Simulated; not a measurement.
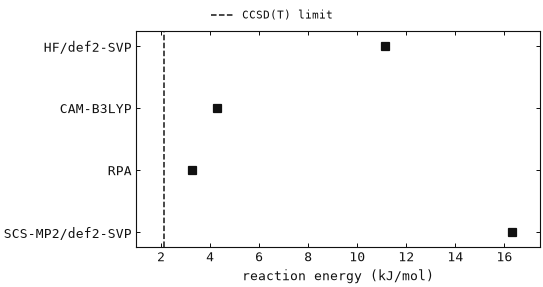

Electronic reaction energy of C₃H₉BO (CC(C)BO) + SnH₃SeCl ([Cl][SnH2][SeH]) → CH₅ClSeSn (C[Se][SnH2][Cl]) + C₂H₇BO (CCBO) (SMILES in brackets) at several levels (functionals in def2-TZVPP unless a basis is named), isolated molecules at PBE0-D4 triple-zeta geometries, minima by their frequencies, no zero-point or thermal terms. The line is frozen-core CCSD(T) at the basis limit (MP2 extrapolated from triple and quadruple zeta, plus CCSD(T) less MP2 in a smaller set). RPA holds a correlation term that converges slowly with the basis, so part of the distance to the limit is basis error. The distance of HF/def2-SVP and SCS-MP2/def2-SVP to the limit includes basis error. Core potentials past Kr.

What range do the values span, the line included?

Answer. From 2.1 kJ/mol (CCSD(T) limit) to 16.3 kJ/mol (SCS-MP2/def2-SVP).

Give the values.

Answer.
| level | kJ/mol | less CCSD(T) limit |
| --- | --- | --- |
| HF/def2-SVP | 11.1 | 9.0 |
| CAM-B3LYP | 4.3 | 2.2 |
| RPA | 3.3 | 1.2 |
| SCS-MP2/def2-SVP | 16.3 | 14.2 |
| CCSD(T) limit | 2.1 | 0.0 |

Caveats: no scalar relativity up to krypton; outer-core shells are correlated without core-valence functions, which makes the correlated values less sure; spin-orbit coupling is left out, and with Sn it can shift these values; one conformer of each flexible molecule.
